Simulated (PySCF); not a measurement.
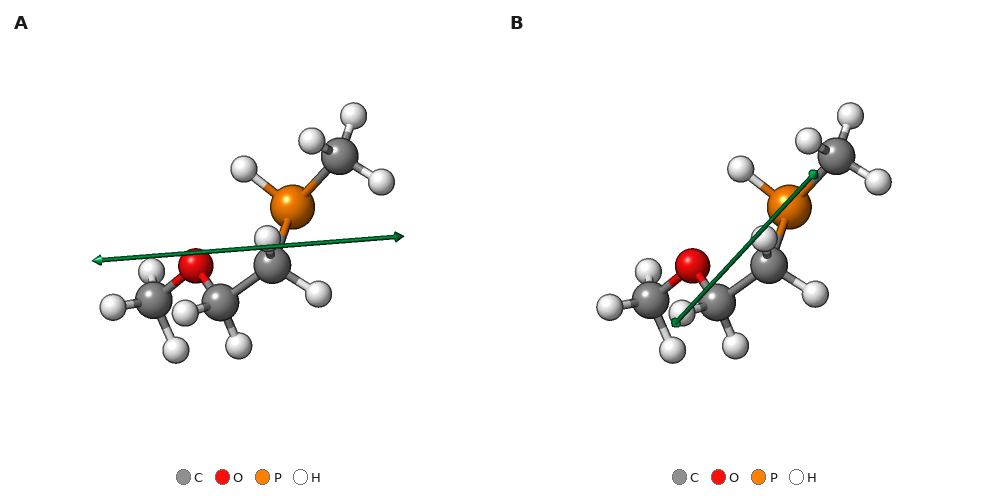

The double arrows show the directions of two transition dipoles from the ground state (lengths mean nothing). Geometry: a distorted geometry made from a computed GFN2-xTB structure, not a minimum. Properties computed with TDDFT PBE0/def2-SVPD, vertical, gas phase, core orbitals frozen in the response (PySCF 2.14.0).

> One belongs to singlet state 1 and one to singlet state 2. Which is which?

A: state 1, 5.86 eV (212 nm), oscillator strength 0.036, mainly HOMO → LUMO (weight 0.86).
B: state 2, 6.20 eV (200 nm), oscillator strength 0.040, mainly HOMO → LUMO+1 (weight 0.84).

Time and hardware: the TDDFT PBE0/def2-SVPD run behind this (17 atoms in its input) took 80 s of wall time on one thread (processor not recorded).
